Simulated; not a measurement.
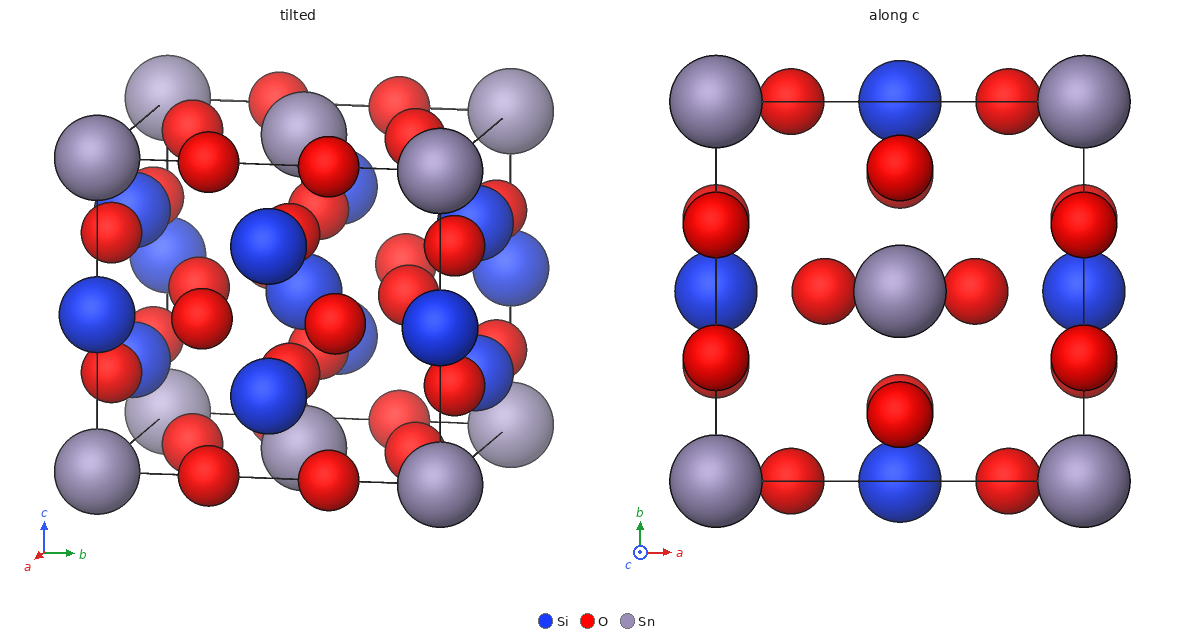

The crystal in a spheres-only representation, seen slightly off an axis and along the c axis. The conventional unit cell is outlined; an atom on or near a face, edge or corner is repeated at each equivalent position.

Si$_{3}$SnO$_{8}$, space group Cmmm (No. 65), a = 6.020 Å, b = 6.210 Å, c = 5.647 Å, α = 90.00°, β = 90.00°, γ = 90.00°. The cell started as a structure type filled with these elements by a generator (whether the compound takes this form wasn't checked). Earlier steps of the study, as a rule a relaxation of our own, may have changed the cell and positions, so they can lie some per cent off the listed ones. The program was used for an electronic-structure calculation on it.

This one geometry was computed with an electronic-structure code (DFT, plane waves, PAW) at five levels of theory: r2SCAN, PBE with spin-orbit coupling, PBE0, HSE06 and PBE. It was relaxed beforehand with r2SCAN.

### Which level gives the highest pressure at this volume, and what does that say about its equilibrium volume?

Highest: PBE with spin-orbit coupling (9.0 GPa) and PBE (9.1 GPa), which points to the largest equilibrium volume. Lowest, with the smallest volume: PBE0 (-1.9 GPa) and HSE06 (-1.8 GPa). Levels within 0.5 GPa of each other can't be told apart.

### How does the band gap change with the level of theory?

PBE: a gap of 3.55 eV, direct; PBE with spin-orbit coupling: a gap of 3.56 eV, direct; r2SCAN: a gap of 4.35 eV, direct; HSE06: a gap of 5.52 eV, direct; PBE0: a gap of 6.27 eV, direct.

### Collect the results in a table.

| level | cutoff (eV) | k-mesh of the run's cell | gap (eV) | pressure (GPa) |
| --- | --- | --- | --- | --- |
| r2SCAN | 500 | 6×6×4 | 4.35 | 0.0 |
| PBE with spin-orbit coupling | 420 | 6×6×4 | 3.56 | 9.0 |
| PBE0 | 420 | 4×4×4 | 6.27 | -1.9 |
| HSE06 | 420 | 4×4×4 | 5.52 | -1.8 |
| PBE | 420 | 6×6×4 | 3.55 | 9.1 |

Gaps are taken on the k-mesh, the band path or extra points of each run.

Cost: 5 timed runs behind this (inputs of 12 atoms) needed 11 to 54 s of wall time each (median 15 s), on one NVIDIA H100 GPU, with 2 threads of AMD EPYC 7R13 (Zen 3). Of these: PBE band structure, 15 s; r2SCAN single point, 15 s; PBE0 single point, 44 s; HSE06 single point, 54 s. The times give a sense of scale, and aren't a controlled comparison. The hosts were shared, and the program was a development build.
